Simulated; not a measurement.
## KSnCl3 (model cell, started as cubic perovskite with Sn in the octahedra), mode at Γ of 61.3i cm⁻¹, pattern of space group no. 160: energy from the parent against largest atomic shift, fitted and tested on a withheld row

System: KSnCl3 (model cell, started as cubic perovskite with Sn in the octahedra), mode at Γ of 61.3i cm⁻¹, pattern of space group no. 160, 1 K, 1 Sn and 3 Cl in the cell. Cell as run: a = 5.482, b = 5.482, c = 5.482 Å, angles 90.0, 90.0, 90.0°, 5 atoms. From the study “KSnCl3 (model cell, started as cubic perovskite with Sn in the octahedra): following an unstable mode”.

Method: DFT PBEsol, scalar-relativistic, plane waves, PAW; PAW set soft_1. Settings shared by all rows: cutoff 420 eV. Each path keeps the symmetry of its pattern, so a lower phase may lie along a pattern not tried. Spin-orbit coupling is left out, which can matter for the heavy elements here. The starting cell was built on a prototype and not taken from a measurement, so the phase need not exist.

Computed values, one withheld:

| largest atomic shift (Å) | energy from the parent (meV/atom) |
| --- | --- |
| 0 | 0.00 |
| 0.04 | -0.12 |
| 0.08 | ? |
| 0.14 | -1.49 |
| 0.22 | -3.54 |
| 0.32 | -6.88 |
| 0.45 | -11.26 |
| 0.6 | -12.72 |

Q: What energy from the parent should the row at largest atomic shift = 0.08 Å hold? Fit a suitable law to the other rows.

**Law.** Measured from the parent, where it is zero, the energy is expanded in even powers of the amplitude, as for a mode whose two signs are alike. In symbols, E = c2 u² + c4 u⁴ + c6 u⁶, with energy from the parent in meV/atom.

**Fit.** Least squares on 6 rows gives c2 = -78.0677, c4 = 100.964 and c6 = 49.2847.

| largest atomic shift (Å) | computed | fit | computed − fit |
| --- | --- | --- | --- |
| 0.04 | -0.12 | -0.125 | 0.005 |
| 0.14 | -1.49 | -1.491 | 0.001 |
| 0.22 | -3.54 | -3.536 | -0.004 |
| 0.32 | -6.88 | -6.883 | 0.003 |
| 0.45 | -11.26 | -11.259 | -0.001 |
| 0.6 | -12.72 | -12.720 | 0.000 |

The quadratic term is negative, so the parent is unstable along this mode; the fit's minimum lies at u = 0.561 Å, 13 meV/atom down.

**Prediction.** At largest atomic shift = 0.08 Å the law predicts -0.495 meV/atom. The computed value is -0.50 meV/atom, within one unit of its last digit of the prediction. The row lies between fitted rows, so this is an interpolation. The miss is of the size of the rounding of the printed values.

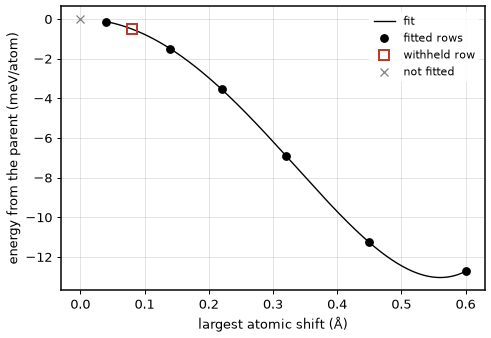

The rows, the fitted law and the withheld row.

Measured cost of this study's runs, whether or not they are used above (PBEsol, KSnCl3, 5 atoms, cutoff 420 eV), all on 4 threads of Arm Neoverse V1, shared host:

| run | k-mesh | q-mesh | runs | wall time |
| --- | --- | --- | --- | --- |
| SCF | 4×4×4 | – | 1 | 1.3 s |
| cell relaxation | 4×4×4 | – | 1 | 5.3 s |
| cell relaxation | 6×6×6 | – | 2 | 4.3 to 7 s each |
| DFPT phonons | 6×6×6 | – | 1 | 80 s |
| cell relaxation | 12×12×12 | – | 2 | 25 s to 4.4 min each |
| DFPT phonons | 12×12×12 | – | 1 | 7.7 min |
| DFPT phonons | 12×12×12 | 2×2×2 | 1 | 14 min |
| SCF | 12×12×12 | – | 16 | 7.2 to 30 s each |
| cell relaxation | 8×8×8 | – | 1 | 34 s |
| DFPT phonons | 8×8×8 | – | 1 | 7.6 min |

[Hosts, paths, dates, database ids (printed as entryN), source tags and the programs' standing remarks are cut or masked in the printed files.]
